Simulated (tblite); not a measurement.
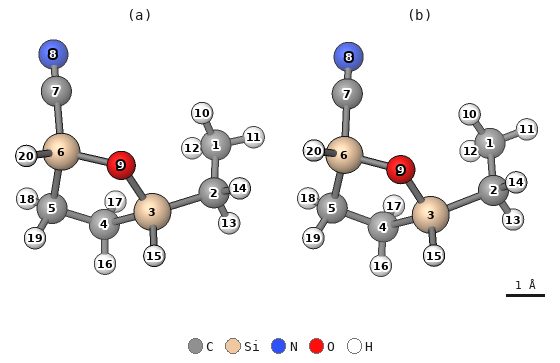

The structure of C5H11NOSi2 before (left) and after (right) a relaxation, at one scale.

A ball-and-stick model, seen face on.

Computed with GFN2-xTB geometry optimisation, gas phase in tblite. 

**Summarise the run.**

After 99 geometry steps the energy has fallen by 9.05 kcal/mol. N8 moves most after the best rigid fit: 0.42 Å. By element the largest moves are N 0.42 Å, H 0.34 Å, C 0.30 Å, O 0.14 Å, Si 0.12 Å. Among the contacts that change: Si6–O9 1.728 → 1.630 Å, Si3–O9 1.711 → 1.653 Å, C5–Si6 1.963 → 1.906 Å, C2–Si3 1.853 → 1.895 Å. Bond angles that change, for instance: C5–Si6–H20 109.7° → 119.4°, C7–Si6–O9 113.8° → 108.2°, C2–Si3–O9 113.9° → 108.7°. Cost: 1.7 s on 1 thread of Intel(R) Xeon(R) Processor @ 2.70GHz (shared host).
